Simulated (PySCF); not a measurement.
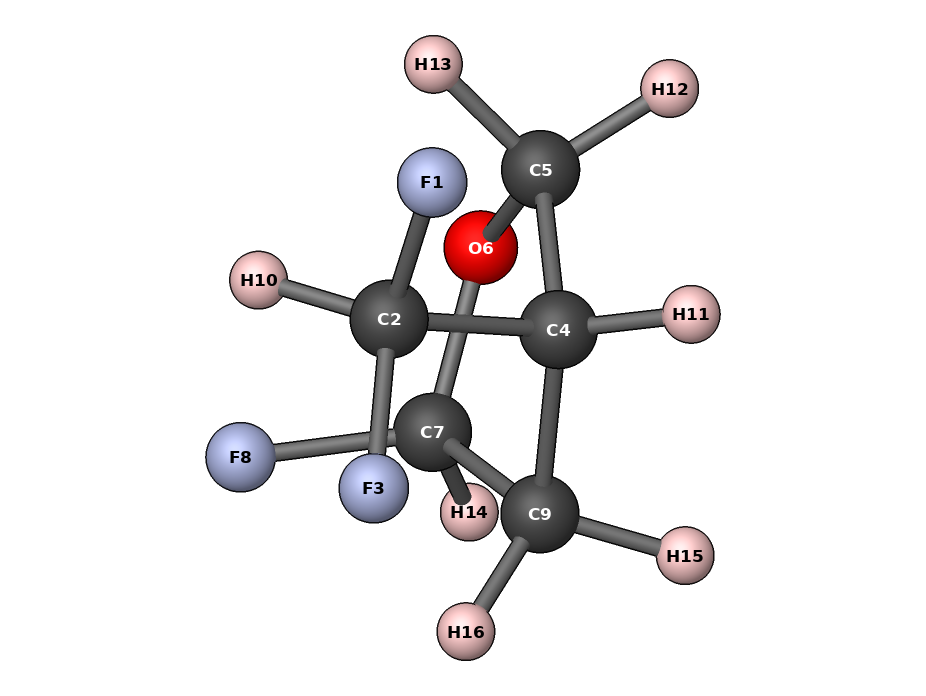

The questions are on isotropic NMR shieldings of the H atoms. Geometry: a frame of a GFN2-xTB molecular-dynamics simulation, not a minimum. Properties computed with GIAO PBE0/pcSseg-1 NMR shielding, non-relativistic, gas phase (PySCF 2.14.0).

Question: Which H atom is the most shielded (lowest chemical shift)?

Answer: H15 (29.03 ppm).

Question: Which H atom is the least shielded (highest chemical shift)?

Answer: H14 (25.75 ppm).

Question: How wide is the range of H shifts?

Answer: 3.28 ppm.

List the isotropic NMR shieldings of the H atoms.

| atom | σ (ppm) |
| --- | --- |
| H10 | 26.02 |
| H11 | 29.02 |
| H12 | 27.21 |
| H13 | 27.05 |
| H14 | 25.75 |
| H15 | 29.03 |
| H16 | 27.89 |

Run time: the PBE0/pcSseg-1 NMR shielding run behind this (16 atoms in its input) took 77 s (wall time) on one thread of Intel Xeon at 2.5 GHz, with a peak memory of 0.86 GiB. The host was shared with other jobs.
